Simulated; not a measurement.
**Run report: PtS2, geometry relaxation (part 1 of 2)**

- system: PtS2 (slab, 6 atoms in the cell)
- method: DFT PBE+D3(BJ), scalar-relativistic, plane waves, PAW, no spin polarisation

The input holds or restrains some coordinates. Forces given for the steps count only the free coordinates. Figures and captions count atoms from 1; the log counts them from 0 in places.

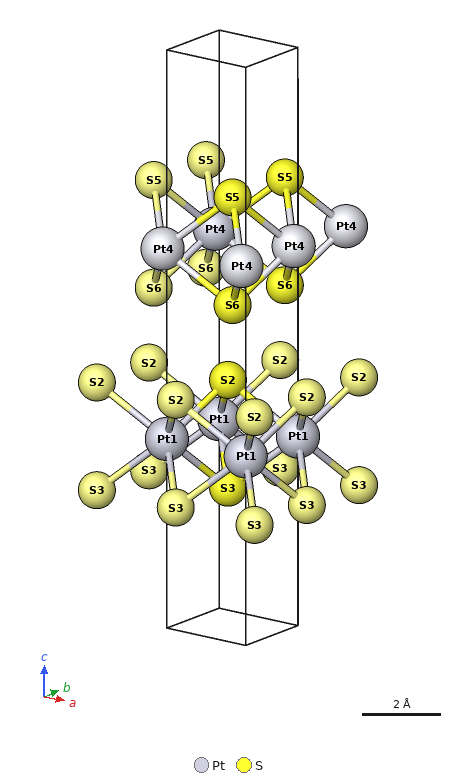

*The input geometry (ball-and-stick view of the cell of the calculation, with the vacuum cut short, seen slightly off an axis; neighbours outside the cell are drawn fainter; atoms are numbered from 1 in the order of the input). An atom can appear more than once, as a periodic image.*

Near neighbours in the periodic cell (some may lie outside the picture): Pt has 6 S at 2.40 to 2.47 Å; S has 3 Pt at 2.40 to 2.47 Å.

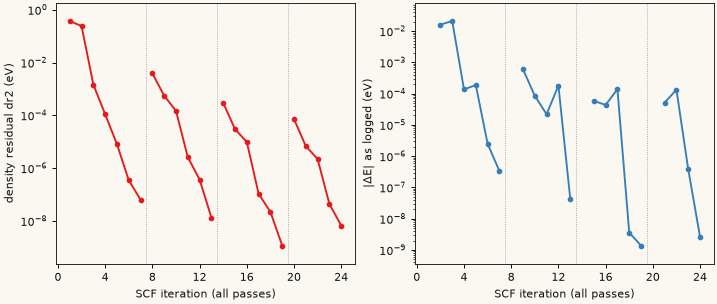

*Convergence of the self-consistent field: density residual dr2 and size of the energy change against the SCF iteration. The dotted lines part the SCF passes of the relaxation: geometry steps, rejected trials and re-solves on a re-selected basis.*

The passes take 7, 6, 6 and 5 iterations.

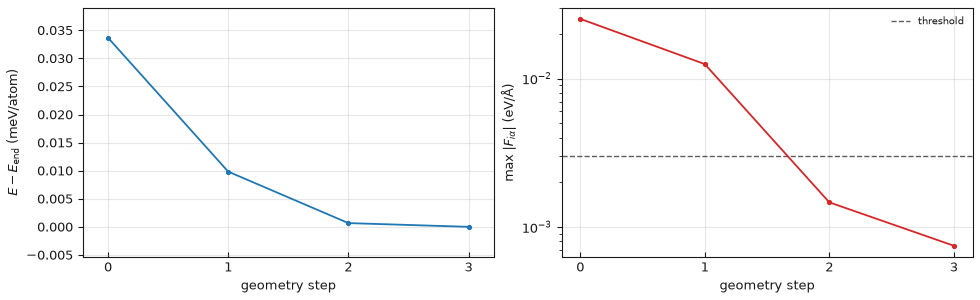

*Progress of the restrained relaxation, step by step (the first geometry is step 0 here and step 1 in the log).*

Pt4 moves most: 0.015 Å. By element the largest moves are Pt 0.015 Å, S 0.013 Å. The cell doesn't change. Over 3 geometry steps the energy falls by next to nothing (0.0 meV per atom). The largest force component goes from 0.025 to 0.00075 eV/Å. (Atoms are counted from 1 in the order of the input.)

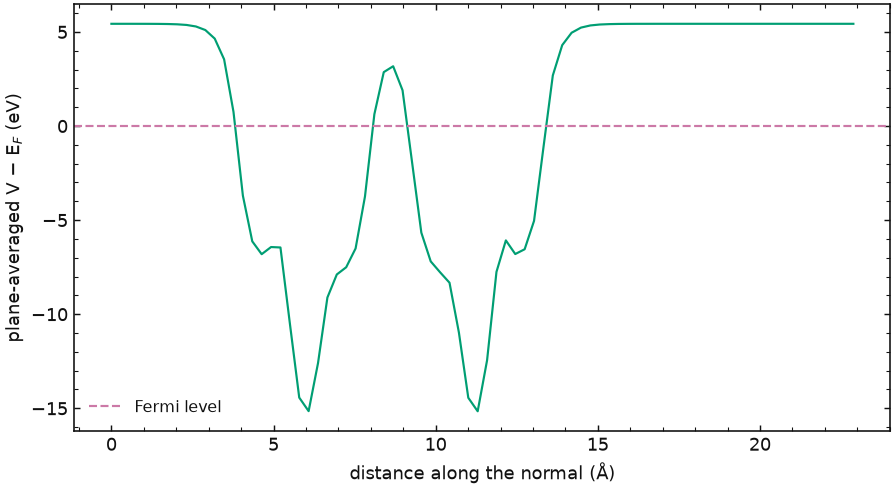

*Plane average of the electrostatic potential energy of an electron across the cell, from the Fermi level.*

The vacuum level lies 5.43 eV above the Fermi level.

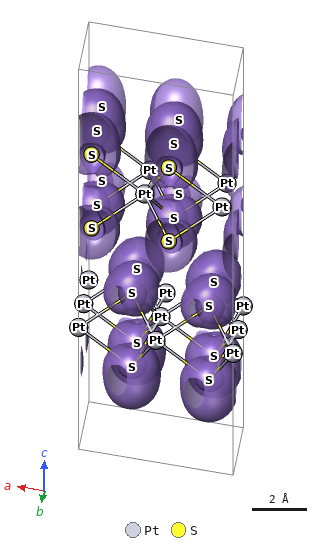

*Isosurface of the electron localisation function at 0.7 (purple), seen at an oblique angle. Core shells and regions of very low density are left out. Sticks mark near contacts.*

Along the contacts the grid gives the following. Pt–S (2.40 Å): the ELF is about 0.40 at the midpoint. Pt–S (2.47 Å): the ELF is about 0.40 at the midpoint. In a PAW calculation such maps are meaningful between the atoms, not at the nuclei.

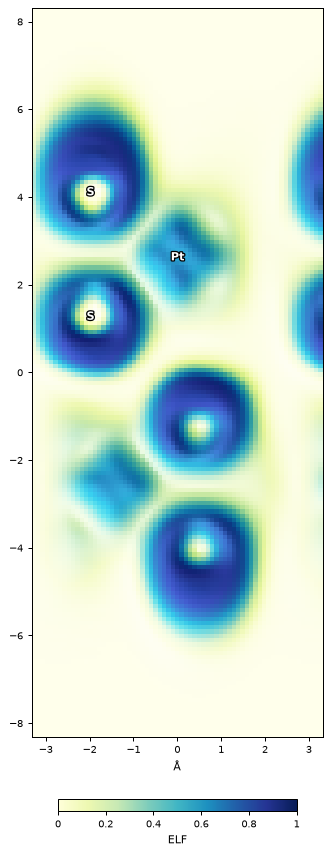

*ELF on the (110) plane of the calculation cell, a cut from vacuum to vacuum.*

The section cuts through Pt and S sites. Pt–S (2.40 Å): the ELF is about 0.40 at the midpoint. Pt–S (2.47 Å): the ELF is about 0.40 at the midpoint. The strong features right at Pt lie inside the PAW spheres (semicore, d or f shells) and say nothing about bonding.

The input and output of the run follow.

Input:
```yaml
crystal:
  lattice:
    - [3.4282869062, 0.0, 0.0]
    - [-1.7141434531, 2.9689835522, 0.0]
    - [0.0, 0.0, 23.1700237591]
  atoms:
    - { symbol: Pt, position: [0.0, 0.0, 0.2580630602] }
    - { symbol: S, position: [0.3333333333, 0.6666666667, 0.3166080065] }
    - { symbol: S, position: [0.3333333333, 0.6666666667, 0.1942164603] }
    - { symbol: Pt, position: [1.1666666667, 1.6666666667, 0.4851924392] }
    - { symbol: S, position: [0.8333333333, 1.0, 0.5490283655] }
    - { symbol: S, position: [0.8333333333, 1.0, 0.4266439054] }
basis:
  ecutwfc: 420
kpoints:
  mp_grid: { grid: [12, 12, 1] }
hamiltonian:
  xc: pbe
  dispersion: d3bj
scf:
  occupations: { method: gaussian, width: 0.1 }
output:
  forces: true
  eigenvalues: true
  write_density: true
  write_potential: true
  elf: true
  volumetric_format: npy
relax:
  adjacent_minimum: "off"
  f_tol: 0.003
  max_steps: 20
  constraints: [{ site: 2 }, { sites: [0, 1, 3, 4, 5], fix: xy }]
efield:
  axis: 3
  dipole_correction: true
  ramp_width: 0.04
```

Run as:
```bash
dft run input.yaml --threads 1 --pin off --max-ram 3072MiB --backend cpu --events-out ev --progress --plain --runs-dir out
```

What the program printed:
```
Engine: dft, aarch64-unknown-linux-gnu
Pseudopotentials: kind: paw
Pseudopotential: Pt, paw, valence charge 18, recommended cutoff 420 eV (normal), Pt.paw
Pseudopotential: S, paw, valence charge 6, recommended cutoff 420 eV (normal), S.paw
Functional definition: PBE
  parameter kappa = 0.804
  parameter beta = 0.06672455060314922
  exchange = pbe_x(kappa = kappa, mu = beta*pi^2/3)
  correlation = pbe_c(beta = beta)
Crystal: 6 atoms, lattice volume = 235.837 Å³
Basis set: ecut = 420 eV, 4565 PW (Γ), exchange–correlation on 48×48×320 points (8 copies of the dense FFT grid, shifted against one another)
Bands: 36, of which v1, the nominal top of the filled ones, is band 30 counted from 1 (29 counted from 0)
Symmetry: 1 space group operations
Space group: P1 (ITA 1), of the structure as read, at distance tolerance 6.2e-5 Å
k-points: 74 of 144 (time reversal used)
Non-local potential: Pt, projectors of the file, l = 0: 3, l = 1: 2, l = 2: 2, l = 3: 1
Non-local potential: S, projectors of the file, l = 0: 2, l = 1: 2, l = 2: 2
PAW form: soft (Blöchl's): semilocal exchange-correlation on the pseudo side does not see the compensation charge
PAW one-centre angular grid: Pt, 590 points (default); XC on 64 Gauss nodes
PAW one-centre angular grid: S, 110 points (default); XC on 64 Gauss nodes
Initial density: superposition of atomic densities (neutral atoms: chi_scale 0, normalization atom), corrected by the library's trained network
Initial wavefunctions: pseudopotential atomic-orbital guess
Functional: x = pbe(κ = 0.804, μ = 0.2195149727645171), c = pbe(β = 0.06672455060314922)
SCF iter   1: F=—  HF=-28655.139043 eV  |F-HF|=—  |Δ(HF+E_count)|=         —  Δρ=7.23e-3  dr2=3.73e-1  ethr=1.77e-3  p=0.000 e·Å  D=3.67e-6 V/Å  ΔV_dip=-0.00 eV  dr2_dipole=6.29e-8  V_vac-E_F(+/−)=5.10/5.10 eV  ⟨swp⟩=9.8  Hψ=13842  notcnv=0
efield: sawtooth ramp at fractional position 0.8516 (placed from the atoms, in the widest stretch of the axis that holds none; the zero of the levels goes with the place), width 0.0400; the density the first Hamiltonian is built on has a dipole p = 0.000 e·Å; the dipole correction subtracts the counter field D = 3.67e-6 V/Å, which shifts the + side's vacuum level by -0.00 eV against the − side's; the planar-averaged density in the ramp window peaks in size at 1.4e-5 e/Å³
preconditioner: auto → LDOS  [metal: Δε(μ)=0.026 eV  Ē_g=7.827 eV  σ=0.100 eV  W_gap=0.15  n_scr=34 (ndim 8)  ℏωp=16.0 eV  f_vac=0.513  D(μ)=2.10/eV (n_scr^D=8)  β→1.0]
SCF iter   2: F=—  HF=-28655.122935 eV  |F-HF|=—  |Δ(HF+E_count)|=   1.61e-2  Δρ=4.61e-3  dr2=2.41e-1  ethr=6.22e-4  p=-0.000 e·Å  D=-1.04e-4 V/Å  ΔV_dip=0.00 eV  dr2_dipole=2.76e-5  V_vac-E_F(+/−)=5.52/5.52 eV  ⟨swp⟩=2.9  Hψ=4962  notcnv=0  defer=89
SCF iter   3: F=—  HF=-28655.101918 eV  |F-HF|=—  |Δ(HF+E_count)|=   2.10e-2  Δρ=5.43e-4  dr2=1.44e-3  ethr=4.01e-4  p=-0.000 e·Å  D=-1.79e-5 V/Å  ΔV_dip=0.00 eV  dr2_dipole=2.28e-6  V_vac-E_F(+/−)=5.39/5.39 eV  ⟨swp⟩=2.1  Hψ=3234  notcnv=0  defer=89
SCF iter   4: F=—  HF=-28655.102055 eV  |F-HF|=—  |Δ(HF+E_count)|=   1.37e-4  Δρ=1.76e-4  dr2=1.09e-4  ethr=2.40e-6  p=-0.000 e·Å  D=-4.92e-6 V/Å  ΔV_dip=0.00 eV  dr2_dipole=1.45e-7  V_vac-E_F(+/−)=5.42/5.42 eV  ⟨swp⟩=2.7  Hψ=4773  notcnv=0  defer=89
SCF iter   5: F=—  HF=-28655.101866 eV  |F-HF|=—  |Δ(HF+E_count)|=   1.88e-4  Δρ=4.83e-5  dr2=8.00e-6  ethr=1.82e-7  p=0.000 e·Å  D=1.09e-5 V/Å  ΔV_dip=-0.00 eV  dr2_dipole=1.36e-8  V_vac-E_F(+/−)=5.42/5.42 eV  ⟨swp⟩=2.1  Hψ=4200  notcnv=0  defer=89
SCF iter   6: F=—  HF=-28655.101869 eV  |F-HF|=—  |Δ(HF+E_count)|=   2.50e-6  Δρ=1.16e-5  dr2=3.44e-7  ethr=1.33e-8  p=0.000 e·Å  D=1.15e-5 V/Å  ΔV_dip=-0.00 eV  dr2_dipole=7.75e-10  V_vac-E_F(+/−)=5.43/5.43 eV  ⟨swp⟩=2.3  Hψ=4499  notcnv=0  defer=89
SCF iter   7: F=-28655.101869 eV  HF=-28655.101869 eV  |F-HF|=4.18e-9  |Δ(HF+E_count)|=   3.34e-7  Δρ=3.96e-6  dr2=6.36e-8  ethr=3.75e-10  p=0.000 e·Å  D=1.38e-5 V/Å  ΔV_dip=-0.00 eV  dr2_dipole=3.24e-11  V_vac-E_F(+/−)=5.43/5.43 eV  ⟨swp⟩=17.9  Hψ=24752  notcnv=0
SCF 1 converged in 7 iterations: F = -28655.101869 eV  dr2 = 6.36e-8
  greatest PAW one-centre occupation: 1.000 electrons in one spin orbital (limit 2), on the Pt atom at site 3 (counted from 0), in its partial waves of l = 0
relax step   1: F+E_penalty+E_count = -28655.10186908 eV  Δ(F+E_penalty+E_count) = +0.000e0 eV  max|allowed force component| = 2.521e-2 eV/Å  Δτ_max = 0.0000 Å  (7 SCF iters, dr2 threshold 2.25e-7 eV, accepted)
Initial density: handed on by an earlier stage of this run
Initial wavefunctions: those handed on with the density
iter 1 solved again at ethr=6.41e-6 eV; its pass at ethr=3.10e-3 eV (dr2=3.85e-3 eV) is discarded
SCF iter   1: F=—  HF=-28655.102899 eV  |F-HF|=—  |Δ(HF+E_count)|=         —  Δρ=2.89e-3  dr2=3.87e-3  ethr=6.41e-6  p=0.000 e·Å  D=1.37e-5 V/Å  ΔV_dip=-0.00 eV  dr2_dipole=7.11e-7  V_vac-E_F(+/−)=5.43/5.43 eV  ⟨swp⟩=2.3  Hψ=9221  notcnv=0  defer=92
efield: sawtooth ramp at fractional position 0.8516 (handed on by an earlier solve), width 0.0400; the density the first Hamiltonian is built on has a dipole p = 0.000 e·Å; the dipole correction subtracts the counter field D = 1.37e-5 V/Å, which shifts the + side's vacuum level by -0.00 eV against the − side's; the planar-averaged density in the ramp window peaks in size at 3.8e-7 e/Å³
preconditioner: auto → LDOS  [metal: Δε(μ)=0.049 eV  Ē_g=7.818 eV  σ=0.100 eV  W_gap=0.27  n_scr=34 (ndim 8)  ℏωp=16.0 eV  f_vac=0.511  D(μ)=2.41/eV (n_scr^D=10)  β→1.0]
SCF iter   2: F=—  HF=-28655.102300 eV  |F-HF|=—  |Δ(HF+E_count)|=   5.99e-4  Δρ=3.59e-4  dr2=5.51e-4  ethr=6.41e-6  p=0.000 e·Å  D=2.96e-4 V/Å  ΔV_dip=-0.01 eV  dr2_dipole=1.18e-6  V_vac-E_F(+/−)=5.43/5.44 eV  ⟨swp⟩=2.1  Hψ=4591  notcnv=0  defer=92
SCF iter   3: F=—  HF=-28655.102215 eV  |F-HF|=—  |Δ(HF+E_count)|=   8.50e-5  Δρ=1.28e-4  dr2=1.48e-4  ethr=9.18e-7  p=0.000 e·Å  D=8.94e-5 V/Å  ΔV_dip=-0.00 eV  dr2_dipole=6.50e-6  V_vac-E_F(+/−)=5.43/5.43 eV  ⟨swp⟩=2.0  Hψ=4645  notcnv=0  defer=92
SCF iter   4: F=—  HF=-28655.102193 eV  |F-HF|=—  |Δ(HF+E_count)|=   2.19e-5  Δρ=1.77e-5  dr2=2.59e-6  ethr=2.46e-7  p=0.000 e·Å  D=7.31e-5 V/Å  ΔV_dip=-0.00 eV  dr2_dipole=4.81e-7  V_vac-E_F(+/−)=5.43/5.43 eV  ⟨swp⟩=2.3  Hψ=4106  notcnv=0  defer=92
SCF iter   5: F=—  HF=-28655.102012 eV  |F-HF|=—  |Δ(HF+E_count)|=   1.81e-4  Δρ=7.67e-6  dr2=3.69e-7  ethr=4.31e-9  p=0.000 e·Å  D=3.49e-5 V/Å  ΔV_dip=-0.00 eV  dr2_dipole=1.49e-8  V_vac-E_F(+/−)=5.43/5.43 eV  ⟨swp⟩=2.0  Hψ=4175  notcnv=0  defer=92
SCF iter   6: F=-28655.102012 eV  HF=-28655.102012 eV  |F-HF|=8.37e-11  |Δ(HF+E_count)|=   4.42e-8  Δρ=1.36e-6  dr2=1.34e-8  ethr=6.62e-11  p=0.000 e·Å  D=3.60e-5 V/Å  ΔV_dip=-0.00 eV  dr2_dipole=2.16e-9  V_vac-E_F(+/−)=5.43/5.43 eV  ⟨swp⟩=16.0  Hψ=24020  notcnv=0
SCF 2 converged in 6 iterations: F = -28655.102012 eV  dr2 = 1.34e-8
relax step   2: F+E_penalty+E_count = -28655.10201188 eV  Δ(F+E_penalty+E_count) = -1.428e-4 eV  max|allowed force component| = 1.251e-2 eV/Å  Δτ_max = 0.0244 Å  (6 SCF iters, dr2 threshold 3.97e-8 eV, accepted)
```

The PBE+D3(BJ) relaxation behind this (6 atoms in its input) needed 3.9 min of wall time on one thread of Arm Neoverse V1, with a peak memory of 0.73 GiB. The host was shared, so the time is rough. The program was a development build.
